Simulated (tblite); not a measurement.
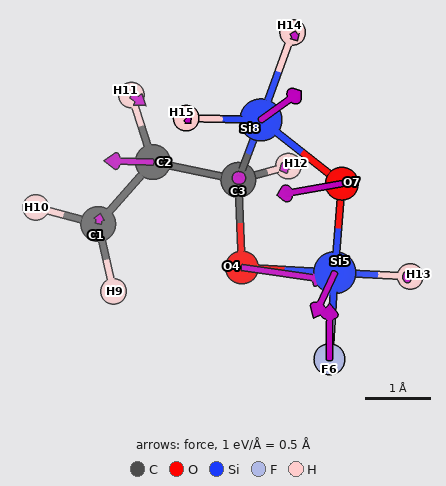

Starting geometry of C3H7FO2Si2 with the computed forces as purple arrows. A ball-and-stick model, seen at a tilt.

The calculation used tblite, GFN2-xTB geometry optimisation, gas phase. 

What follows when this structure is relaxed?

It isn't relaxed: the largest force vector, on O7, is 3.11 eV/Å. The final displacements have little in common with the starting forces (cosine between the two patterns 0.24). The energy falls by 97.4 kJ/mol in 84 geometry steps. The largest move after the best rigid fit is that of F6, 1.00 Å. Largest moves by element: F 1.00 Å, O 0.98 Å, H 0.74 Å, C 0.42 Å, Si 0.19 Å. Some distances before and after: O7–Si8 1.740 → 1.627 Å, C3–Si8 1.859 → 1.947 Å, O4–Si5 1.695 → 1.608 Å, Si5–F6 1.683 → 1.598 Å. Among the angles between lasting bonds that change: C3–O4–Si5 103.0° → 118.8°, Si5–O7–Si8 100.9° → 116.5°, H14–Si8–H15 110.8° → 118.1°. Among other motions, torsion angles change about C3–O4 by about 50°, O4–Si5 by about 45°, C3–Si8 by about 40°. The run took 0.66 s on 1 thread of Arm Neoverse V1 (shared host).
